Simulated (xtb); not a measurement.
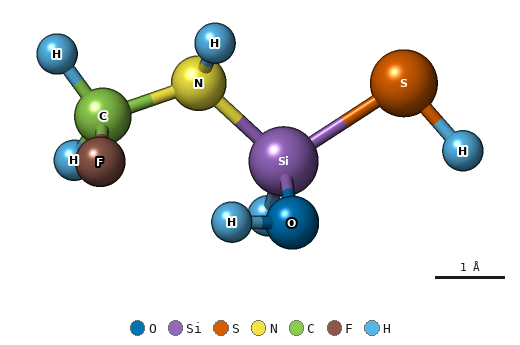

*The structure as given in the input (ball-and-stick view, seen at a tilt).*

**Geometry relaxation of CH₆FNOSSi (part 1 of 5)**

System: CH₆FNOSSi, SMILES O[SiH](S)NCF.
Method: GFN2-xTB (xtb 6.7.1).

The geometry: force field.

Input (struc.sdf):
```

     RDKit          3D

 12 11  0  0  0  0  0  0  0  0999 V2000
   -0.4777   -1.7302    0.2121 O   0  0  0  0  0  0  0  0  0  0  0  0
    0.4852   -0.6784   -0.6090 Si  0  0  2  0  0  4  0  0  0  0  0  0
    2.4408   -1.3340   -0.3198 S   0  0  0  0  0  0  0  0  0  0  0  0
    0.4129    0.8120    0.1780 N   0  0  0  0  0  0  0  0  0  0  0  0
   -0.9010    1.5147    0.2810 C   0  0  0  0  0  0  0  0  0  0  0  0
   -1.7491    0.7811    1.0438 F   0  0  0  0  0  0  0  0  0  0  0  0
   -1.1903   -1.2264    0.7128 H   0  0  0  0  0  0  0  0  0  0  0  0
    0.1610   -0.5364   -2.0366 H   0  0  0  0  0  0  0  0  0  0  0  0
    2.2892   -2.5510   -0.7524 H   0  0  0  0  0  0  0  0  0  0  0  0
    0.7244    0.6854    1.1381 H   0  0  0  0  0  0  0  0  0  0  0  0
   -1.3840    1.7262   -0.6478 H   0  0  0  0  0  0  0  0  0  0  0  0
   -0.7345    2.4817    0.8338 H   0  0  0  0  0  0  0  0  0  0  0  0
  2  1  1  0
  3  2  1  0
  4  2  1  0
  5  4  1  0
  6  5  1  0
  7  1  1  0
  2  8  1  6
  9  3  1  0
 10  4  1  0
 11  5  1  0
 12  5  1  0
M  END
$$$$
```

Run on 1 thread of Arm Neoverse N1, 98 GiB of memory available, shared host.

Launched with:
```bash
xtb struc.sdf --ohess --json --chrg 0 -u 0 > xtb.out
```

What the program printed:
```
* xtb version 6.7.1
   ID    Z sym.   atoms
    1    8 O      1
    2   14 Si     2
    3   16 S      3
    4    7 N      4
    5    6 C      5
    6    9 F      6
    7    1 H      7-12

           -------------------------------------------------
          |                Calculation Setup                |
           -------------------------------------------------

          program call               : xtb struc.sdf --ohess --json --chrg 0 -u 0
          coordinate file            : struc.sdf
          omp threads                :                     1

           -------------------------------------------------
          |                 G F N 2 - x T B                 |
           -------------------------------------------------

      * Hamiltonian:
        H0-scaling (s, p, d)           1.850000    2.230000    2.230000
        zeta-weighting                 0.500000
      * Dispersion:
        s8                             2.700000
        a1                             0.520000
        a2                             5.000000
        s9                             5.000000
      * Repulsion:
        kExp                           1.500000    1.000000
        rExp                           1.000000
      * Coulomb:
        alpha                          2.000000
        third order                    shell-resolved
        anisotropic                    true
        a3                             3.000000
        a5                             4.000000
        cn-shift                       1.200000
        cn-exp                         4.000000
        max-rad                        5.000000

          ...................................................
          :                      SETUP                      :
          :.................................................:
          :  # basis functions                  42          :
          :  # atomic orbitals                  40          :
          :  # shells                           20          :
          :  # electrons                        38          :
          :  max. iterations                   250          :
          :  Hamiltonian                  GFN2-xTB          :
          :  restarted?                      false          :
          :  GBSA solvation                  false          :
          :  PC potential                    false          :
          :  electronic temp.          300.0000000     K    :
          :  accuracy                    1.0000000          :
          :  -> integral cutoff          0.2500000E+02      :
          :  -> integral neglect         0.1000000E-07      :
          :  -> SCF convergence          0.1000000E-05 Eh   :
          :  -> wf. convergence          0.1000000E-03 e    :
          :  Broyden damping             0.4000000          :
          :  net charge                          0          :
          :  unpaired electrons                  0          :
          ...................................................

 iter      E             dE          RMSdq      gap      omega  full diag
   1    -22.0430558 -0.220431E+02  0.778E+00    5.48       0.0  T
   2    -22.1113255 -0.682696E-01  0.401E+00    5.30       1.0  T
   3    -22.1111399  0.185534E-03  0.268E+00    5.51       1.0  T
   4    -22.1157428 -0.460282E-02  0.112E+00    4.93       1.0  T
   5    -22.1199483 -0.420557E-02  0.661E-01    5.30       1.0  T
   6    -22.1214334 -0.148505E-02  0.219E-01    5.23       1.0  T
   7    -22.1215181 -0.846823E-04  0.711E-02    5.21       1.0  T
   8    -22.1215234 -0.535570E-05  0.241E-02    5.20       1.2  T
   9    -22.1215236 -0.179781E-06  0.851E-03    5.20       3.4  T
  10    -22.1215237 -0.856645E-07  0.320E-03    5.20       9.0  T
  11    -22.1215237 -0.164965E-07  0.115E-03    5.20      25.0  T
  12    -22.1215237 -0.546596E-09  0.594E-04    5.20      48.6  T
  13    -22.1215237 -0.133625E-09  0.182E-04    5.20     158.9  T

   *** convergence criteria satisfied after 13 iterations ***

         #    Occupation            Energy/Eh            Energy/eV
      -------------------------------------------------------------
         1        2.0000           -0.8451571             -22.9979
       ...           ...                  ...                  ...
        13        2.0000           -0.4977221             -13.5437
        14        2.0000           -0.4867955             -13.2464
        15        2.0000           -0.4822683             -13.1232
        16        2.0000           -0.4589233             -12.4879
        17        2.0000           -0.4214286             -11.4677
        18        2.0000           -0.4152455             -11.2994
        19        2.0000           -0.3808759             -10.3642 (HOMO)
        20                         -0.1897466              -5.1633 (LUMO)
        21                         -0.1656763              -4.5083
        22                         -0.1378626              -3.7514
        23                         -0.1182036              -3.2165
        24                         -0.0643647              -1.7515
       ...                                ...                  ...
        40                          0.8023955              21.8343
      -------------------------------------------------------------
                  HL-Gap            0.1911292 Eh            5.2009 eV
             Fermi-level           -0.2853112 Eh           -7.7637 eV

 SCC (total)                   0 d,  0 h,  0 min,  0.013 sec
 SCC setup                      ...        0 min,  0.000 sec (  0.901%)
 Dispersion                     ...        0 min,  0.000 sec (  0.796%)
 classical contributions        ...        0 min,  0.000 sec (  0.108%)
 integral evaluation            ...        0 min,  0.002 sec ( 12.368%)
 iterations                     ...        0 min,  0.007 sec ( 58.992%)
 molecular gradient             ...        0 min,  0.003 sec ( 25.841%)
 printout                       ...        0 min,  0.000 sec (  0.854%)

         :::::::::::::::::::::::::::::::::::::::::::::::::::::
         ::                     SUMMARY                     ::
         :::::::::::::::::::::::::::::::::::::::::::::::::::::
         :: total energy             -21.976904951057 Eh    ::
         :: gradient norm              0.111691130440 Eh/a0 ::
         :: HOMO-LUMO gap              5.200890799515 eV    ::
         ::.................................................::
         :: SCC energy               -22.121514865919 Eh    ::
         :: -> isotropic ES            0.070610516765 Eh    ::
         :: -> anisotropic ES          0.000077299860 Eh    ::
         :: -> anisotropic XC         -0.004171688537 Eh    ::
         :: -> dispersion             -0.008071414268 Eh    ::
         :: repulsion energy           0.144609914863 Eh    ::
         :: add. restraining           0.000000000000 Eh    ::
         :: total charge              -0.000000000000 e     ::
         :::::::::::::::::::::::::::::::::::::::::::::::::::::

      -----------------------------------------------------------
     |                   =====================                   |
     |                        A N C O P T                        |
     |                   =====================                   |
     |               Approximate Normal Coordinate               |
     |                Rational Function Optimizer                |
      -----------------------------------------------------------

          ...................................................
          :                      SETUP                      :
          :.................................................:
          :   optimization level            normal          :
          :   max. optcycles                   200          :
          :   ANC micro-cycles                  20          :
          :   degrees of freedom                30          :
          :.................................................:
          :   RF solver                   davidson          :
          :   write xtbopt.log                true          :
          :   linear?                        false          :
          :   energy convergence         0.5000000E-05 Eh   :
          :   grad. convergence          0.1000000E-02 Eh/α :
          :   maximum RF displ.          1.0000000          :
          :   Hlow (freq-cutoff)         0.1000000E-01      :
          :   Hmax (freq-cutoff)         5.0000000          :
          :   S6 in model hess.         20.0000000          :
          ...................................................

generating ANC from exact Hessian ...
Using Lindh-Hessian (1995)
 Shifting diagonal of input Hessian by    7.8629016802908708E-003
 Lowest  eigenvalues of input Hessian
    0.000000    0.000000    0.000000    0.000000    0.000000    0.000000
    0.010000    0.011825    0.012417    0.016280    0.017179    0.020221
    0.021328    0.028939    0.043774    0.052578    0.068649    0.079903
 Highest eigenvalues
    1.070470    1.095403    1.327213    1.426166    1.548177    1.709094

........................................................................
.............................. CYCLE    1 ..............................
........................................................................

 iter      E             dE          RMSdq      gap      omega  full diag
   1    -22.1215237 -0.221215E+02  0.435E-05    5.20       0.0  T
   2    -22.1215237 -0.185096E-11  0.323E-05    5.20     894.6  T
   3    -22.1215237 -0.579092E-12  0.198E-05    5.20    1458.0  T
     SCC iter.                  ...        0 min,  0.002 sec
     gradient                   ...        0 min,  0.003 sec
 * total energy  :   -21.9769050 Eh     change       -0.9304557E-11 Eh
   gradient norm :     0.1116912 Eh/α   predicted     0.0000000E+00 (-100.00%)
   displ. norm   :     0.3268617 α      lambda       -0.1728087E-01
   maximum displ.:     0.1467482 α      in ANC's #8, #9, #5, ...

........................................................................
.............................. CYCLE    2 ..............................
........................................................................

 iter      E             dE          RMSdq      gap      omega  full diag
   1    -22.1288253 -0.221288E+02  0.503E-01    5.03       0.0  T
   2    -22.1289208 -0.955349E-04  0.337E-01    5.00       1.0  T
   3    -22.1289328 -0.120237E-04  0.144E-01    4.98       1.0  T
   4    -22.1289290  0.385068E-05  0.345E-02    4.99       1.0  T
   5    -22.1289352 -0.620509E-05  0.260E-02    4.98       1.1  T
   6    -22.1289365 -0.131259E-05  0.854E-03    4.99       3.4  T
   7    -22.1289365 -0.401947E-07  0.386E-03    4.99       7.5  T
   8    -22.1289365 -0.952091E-08  0.138E-03    4.99      20.9  T
   9    -22.1289365 -0.922043E-09  0.749E-04    4.99      38.5  T
  10    -22.1289366 -0.618464E-09  0.135E-04    4.99     213.8  T
     SCC iter.                  ...        0 min,  0.005 sec
     gradient                   ...        0 min,  0.003 sec
 * total energy  :   -21.9883854 Eh     change       -0.1148041E-01 Eh
   gradient norm :     0.0524010 Eh/α   predicted    -0.9563565E-02 ( -16.70%)
   displ. norm   :     0.3483504 α      lambda       -0.7419109E-02
   maximum displ.:     0.1769712 α      in ANC's #9, #8, #11, ...

........................................................................
.............................. CYCLE    3 ..............................
........................................................................

 iter      E             dE          RMSdq      gap      omega  full diag
   1    -22.1372733 -0.221373E+02  0.242E-01    5.03       0.0  T
   2    -22.1373241 -0.508632E-04  0.146E-01    5.03       1.0  T
   3    -22.1373325 -0.837689E-05  0.515E-02    5.03       1.0  T
   4    -22.1373331 -0.602664E-06  0.233E-02    5.03       1.2  T
   5    -22.1373333 -0.162504E-06  0.113E-02    5.03       2.6  T
   6    -22.1373337 -0.464635E-06  0.651E-03    5.03       4.4  T
   7    -22.1373338 -0.646363E-07  0.265E-03    5.03      10.9  T
   8    -22.1373338 -0.390274E-08  0.983E-04    5.03      29.4  T
   9    -22.1373338 -0.856609E-09  0.443E-04    5.03      65.2  T
     SCC iter.                  ...        0 min,  0.005 sec
     gradient                   ...        0 min,  0.003 sec
 * total energy  :   -21.9929431 Eh     change       -0.4557745E-02 Eh
   gradient norm :     0.0264100 Eh/α   predicted    -0.4159694E-02 (  -8.73%)
   displ. norm   :     0.2525139 α      lambda       -0.2081916E-02
   maximum displ.:     0.1518619 α      in ANC's #8, #9, #4, ...

........................................................................
.............................. CYCLE    4 ..............................
........................................................................

 iter      E             dE          RMSdq      gap      omega  full diag
   1    -22.1380200 -0.221380E+02  0.187E-01    5.04       0.0  T
   2    -22.1380372 -0.171493E-04  0.113E-01    5.05       1.0  T
   3    -22.1380396 -0.243761E-05  0.327E-02    5.06       1.0  T
   4    -22.1380393  0.265319E-06  0.192E-02    5.06       1.5  T
   5    -22.1380406 -0.126586E-05  0.731E-03    5.06       4.0  T
   6    -22.1380407 -0.782565E-07  0.385E-03    5.06       7.5  T
   7    -22.1380407 -0.184342E-08  0.652E-04    5.06      44.3  T
   8    -22.1380407 -0.335099E-09  0.390E-04    5.06      73.9  T
     SCC iter.                  ...        0 min,  0.005 sec
     gradient                   ...        0 min,  0.003 sec
 * total energy  :   -21.9944472 Eh     change       -0.1504137E-02 Eh
   gradient norm :     0.0220532 Eh/α   predicted    -0.1107332E-02 ( -26.38%)
   displ. norm   :     0.2352677 α      lambda       -0.1335204E-02
   maximum displ.:     0.1508643 α      in ANC's #8, #9, #5, ...

........................................................................
.............................. CYCLE    5 ..............................
........................................................................

 iter      E             dE          RMSdq      gap      omega  full diag
   1    -22.1400452 -0.221400E+02  0.166E-01    5.10       0.0  T
   2    -22.1400588 -0.136236E-04  0.103E-01    5.10       1.0  T
   3    -22.1400601 -0.129367E-05  0.387E-02    5.10       1.0  T
   4    -22.1400603 -0.148516E-06  0.189E-02    5.10       1.5  T
   5    -22.1400618 -0.149479E-05  0.751E-03    5.10       3.8  T
   6    -22.1400619 -0.946409E-07  0.441E-03    5.10       6.5  T
   7    -22.1400619 -0.556071E-08  0.190E-03    5.10      15.2  T
   8    -22.1400619 -0.645588E-08  0.678E-04    5.10      42.6  T
   9    -22.1400619 -0.283038E-09  0.314E-04    5.10      92.0  T
     SCC iter.                  ...        0 min,  0.005 sec
     gradient                   ...        0 min,  0.003 sec
 * total energy  :   -21.9952989 Eh     change       -0.8516631E-03 Eh
   gradient norm :     0.0156299 Eh/α   predicted    -0.7045533E-03 ( -17.27%)
   displ. norm   :     0.1396861 α      lambda       -0.5148670E-03
   maximum displ.:     0.0827100 α      in ANC's #8, #4, #9, ...

........................................................................
.............................. CYCLE    6 ..............................
........................................................................
```

Cost: the xtb run behind this (12 atoms in its input) took 0.88 s of wall time on one thread of Arm Neoverse N1. The machine was shared with other jobs.
